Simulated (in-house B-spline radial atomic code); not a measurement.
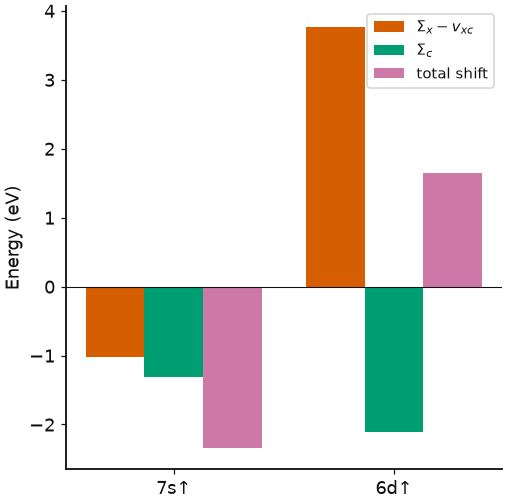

Parts of the G₀W₀ correction to each level for Ac²⁺ ([Rn] 7s). All-electron spherical atom, scalar X2C, r2SCAN0 start, no spin-orbit coupling, Breit or QED terms; computed with a B-spline radial code. The quasi-particle equation is solved at full frequency; levels of low quasi-particle weight Z are left out.

> What does the figure show?

G₀W₀ moves the highest occupied level, 7s↑, from −15.61 to −17.95 eV (renormalisation factor Z = 0.94); the semi-empirical removal energy is 17.44 eV, so the error is +0.52 eV. The empty level 6d↑ goes from −13.35 to −11.70 eV.

```json
{"Level": "7s↑", "Mean field (eV)": "−15.61", "Σx − vxc (eV)": "−1.03", "Σc (eV)": "−1.32", "Z": "0.94", "G₀W₀ (eV)": "−17.95"}
{"Level": "6d↑", "Mean field (eV)": "−13.35", "Σx − vxc (eV)": "3.76", "Σc (eV)": "−2.11", "Z": "0.71", "G₀W₀ (eV)": "−11.70"}
```

Timing: the run behind this took 22 s of wall time on one thread (processor not recorded).
